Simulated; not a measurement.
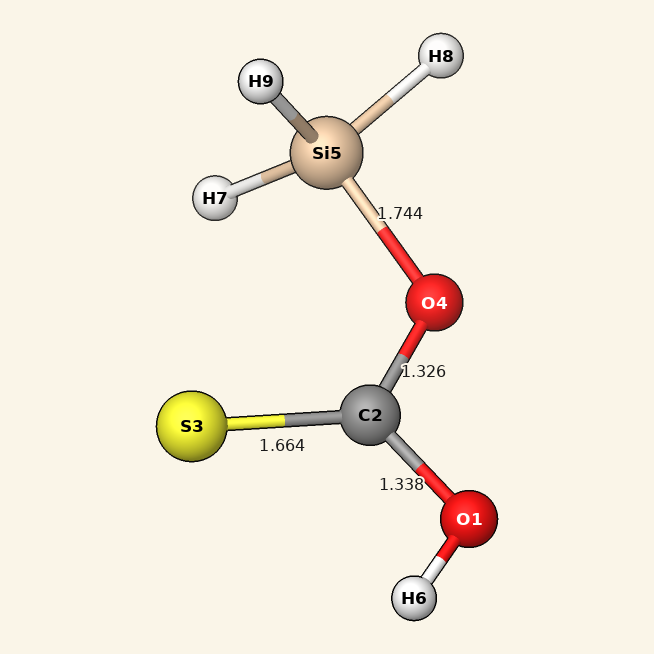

The numbers beside the sticks are distances in Å. Sticks don't show bond order. Computed geometry: PBE-D4/def2-SVP optimisation. No frequency run is at hand to confirm it as a minimum.

> Which of the marked bonds are single, double, triple or aromatic?

O1–C2 single; C2–S3 double; C2–O4 single; O4–Si5 single.

> Give the structure as SMILES.

OC(=S)O[SiH3]

The calculation behind this (9 atoms in its input) took 14 s on 4 threads of Arm Neoverse V1. The host was shared, so the time is rough. The program was a development build.
